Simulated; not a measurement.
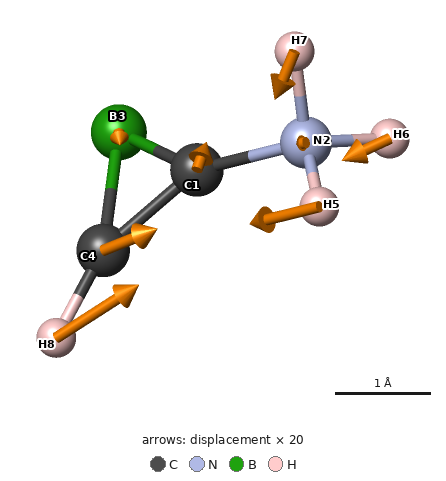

This is a relaxation of C2H4BN. The starting structure is drawn; orange arrows show the displacements, 20 times their true length. The two geometries are superimposed by the best rigid fit.

A ball-and-stick model, seen from a free direction.



Level of theory: RKS PBE0-D4/def2-TZVP. Settings: force threshold 0.005 eV/Å; at most 200 steps.

Question: Atoms of which element are displaced furthest, and by how much?

Answer: Hydrogen: up to 0.055 Å, against 0.036 Å for carbon.

Question: Describe the change and its energy.

Answer: The energy falls by 5.22 kJ/mol in 6 geometry steps. The largest force component goes from 0.92 to 0.0013 eV/Å. H8 moves most after the best rigid fit: 0.055 Å. Largest moves by element: H 0.055 Å, C 0.036 Å, B 0.010 Å, N 0.007 Å. Near-neighbour distances that change, for instance: N2–H6 1.049 → 1.026 Å, C4–H8 1.104 → 1.083 Å, C1–C4 1.319 → 1.300 Å, N2–H5 1.039 → 1.022 Å.

Time and hardware: the PBE0-D4/def2-TZVP run behind this (8 atoms in its input) took 52 s on 2 threads of Intel Xeon at 2.5 GHz. Launch command: `dft run in.yaml --threads 2 --pin off --events-out ev --progress --plain --max-ram 4352MiB`. The host was shared, and the program was a development build.
